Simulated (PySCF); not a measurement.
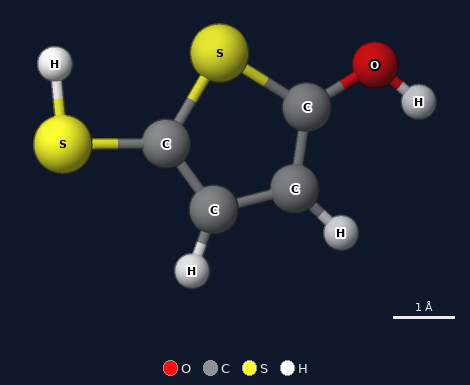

Figure 1. The structure (ball-and-stick view, seen at a tilt).

**Run report: C$_{4}$H$_{4}$OS$_{2}$, spin–spin coupling calculation**

System: C$_{4}$H$_{4}$OS$_{2}$, SMILES Oc1ccc(S)s1.
Method: KT2/cc-pVDZ indirect spin-spin coupling, non-relativistic, gas phase (PySCF 2.14.0).

The geometry comes from this level: GFN2-xTB. It belongs to a series of runs on one base structure; here: KT2/cc-pVDZ; grid level 1; level_shift 0.1.

### Log
```
final grid: 48424 points
cycle   1  E = -1036.4438612044  dE =  1.286e+00  |g| = 6.869e-01  |ddm| = 6.851e+00
cycle   2  E = -1036.3539895036  dE =  8.987e-02  |g| = 9.784e-01  |ddm| = 2.616e+00
cycle   3  E = -1036.5402868292  dE = -1.863e-01  |g| = 1.226e-01  |ddm| = 1.319e+00
cycle   4  E = -1036.5441884058  dE = -3.902e-03  |g| = 4.304e-02  |ddm| = 2.907e-01
cycle   5  E = -1036.5446392879  dE = -4.509e-04  |g| = 1.282e-02  |ddm| = 8.880e-02
cycle   6  E = -1036.5446796505  dE = -4.036e-05  |g| = 3.382e-03  |ddm| = 2.903e-02
cycle   7  E = -1036.5446822494  dE = -2.599e-06  |g| = 1.351e-03  |ddm| = 6.647e-03
cycle   8  E = -1036.5446826895  dE = -4.401e-07  |g| = 3.107e-04  |ddm| = 2.787e-03
cycle   9  E = -1036.5446827110  dE = -2.153e-08  |g| = 1.074e-04  |ddm| = 6.095e-04
cycle  10  E = -1036.5446827135  dE = -2.524e-09  |g| = 3.762e-05  |ddm| = 2.090e-04
cycle  11  E = -1036.5446827139  dE = -3.315e-10  |g| = 1.982e-05  |ddm| = 8.580e-05
level shift removed, Fock matrix diagonalised once more
converged SCF energy = -1036.5446827139

Indirect spin-spin couplings (Hz)
  i      j    bonds     total        FC       PSO       DSO        SD
  0 O    1 C    1      9.097     6.765     2.489    -0.157         -
  0 O    2 C    2      2.758     1.128     1.604     0.025         -
  0 O    3 C    3      0.577     0.413     0.117     0.047         -
  0 O    4 C    3     -1.250    -1.816     0.523     0.043         -
  0 O    7 H    1    -76.229   -65.920    -9.859    -0.450         -
  0 O    8 H    3     -0.016    -0.403     0.316     0.071         -
  0 O   10 H    5     -0.290    -0.461     0.055     0.116         -
  1 C    2 C    1     80.316    85.811    -5.832     0.336         -
  1 C    3 C    2      3.664     3.331     0.276     0.058         -
  1 C    4 C    2      6.750     6.733    -0.071     0.088         -
  1 C    5 S    3     -0.733    -0.777     0.062    -0.018         -
  1 C    6 S    1     -9.548    -5.673    -3.941     0.066         -
  1 C    7 H    2      1.715     2.221    -0.085    -0.420         -
  1 C    8 H    2      3.680     4.794    -0.908    -0.207         -
  1 C    9 H    3      9.883     9.916     0.384    -0.416         -
  1 C   10 H    4     -0.443    -0.147    -0.043    -0.253         -
  2 C    3 C    1     76.737    79.937    -3.482     0.282         -
  2 C    4 C    2      1.371     0.906     0.412     0.053         -
  2 C    5 S    3      0.899     1.131    -0.213    -0.019         -
  2 C    6 S    2      1.580     1.798    -0.217    -0.001         -
  2 C    7 H    3     -0.502     0.046    -0.649     0.101         -
  2 C    8 H    1    154.126   152.533     0.518     1.075         -
  2 C    9 H    2      3.517     4.153    -0.367    -0.269         -
  2 C   10 H    4      0.407     0.651     0.080    -0.324         -
  3 C    4 C    1     76.231    81.902    -5.997     0.326         -
  3 C    5 S    2      4.224     5.012    -0.784    -0.004         -
  3 C    6 S    2     -0.263     0.173    -0.435    -0.000         -
  3 C    7 H    4     -0.547    -0.375     0.131    -0.303         -
  3 C    8 H    2      2.765     3.428    -0.397    -0.266         -
  3 C    9 H    1    154.745   153.388     0.287     1.070         -
  3 C   10 H    3      4.946     5.477    -0.070    -0.461         -
  4 C    5 S    1     -8.764    -8.947     0.127     0.056         -
  4 C    6 S    1    -13.130    -9.725    -3.470     0.065         -
  4 C    7 H    4     -0.442    -0.189     0.124    -0.377         -
  4 C    8 H    3     11.181    11.154     0.452    -0.425         -
  4 C    9 H    2      3.215     4.243    -0.840    -0.187         -
  4 C   10 H    2     -1.956    -2.112     0.013     0.142         -
  5 S    8 H    4      0.274     0.408    -0.044    -0.090         -
  5 S    9 H    3      0.496     0.598    -0.101    -0.001         -
  5 S   10 H    1     25.093    21.606     3.381     0.105         -
  6 S    7 H    3      4.325     4.611    -0.098    -0.188         -
  6 S    8 H    3      0.890     1.049    -0.016    -0.143         -
  6 S    9 H    3      1.133     1.296    -0.024    -0.139         -
  6 S   10 H    3      2.085     2.045    -0.055     0.095         -
  7 H    8 H    4      0.703     0.130    -1.042     1.615         -
  7 H    9 H    5     -0.450    -0.069     0.749    -1.130         -
  7 H   10 H    6     -0.393     0.127     0.647    -1.167         -
  8 H    9 H    3      2.067     2.121     0.474    -0.528         -
  8 H   10 H    5     -0.704    -0.049     0.757    -1.412         -
  9 H   10 H    4     -1.610    -0.340     0.809    -2.079         -
```

This output came from the following input.

### Input
```
{"job": {"kind": "j", "xc": "KT2", "basis": "cc-pVDZ", "scf": {"level_shift": 0.1}, "grid": 1}, "charge": 0, "multiplicity": 1}
O     -2.363605     0.960966     0.625522
C     -1.161114     0.435609     0.295065
C     -0.844896    -0.818834    -0.115652
C      0.539735    -0.979667    -0.367035
C      1.248275     0.155580    -0.142856
S      2.982639     0.360714    -0.339347
S      0.229478     1.469278     0.388840
H     -3.047799     0.287273     0.535348
H     -1.566101    -1.607548    -0.238027
H      0.985363    -1.898659    -0.699292
H      3.003449     1.637960     0.031469
```

The first line tells a small driver script what to run in PySCF; the rest is the geometry in Å.

Launch command:
```bash
OMP_NUM_THREADS=1 python <driver script> task.json out
```

### Summary

```json
{"quantity": "outcome", "value": "converged"}
{"quantity": "total energy", "value": "−1036.544683 hartree"}
{"quantity": "HOMO", "value": "−4.44 eV"}
{"quantity": "LUMO", "value": "−1.13 eV"}
{"quantity": "dipole moment", "value": "1.69 D"}
{"quantity": "hardware", "value": "1 CPU thread, shared host"}
{"quantity": "wall time", "value": "9.9 s"}
{"quantity": "peak memory", "value": "0.45 GiB"}
```

### Remarks

Settings chosen away from the usual ones: KT2/cc-pVDZ; grid level 1; level_shift 0.1.

Hardware: one thread of Arm Neoverse V2. The machine was shared with other jobs.
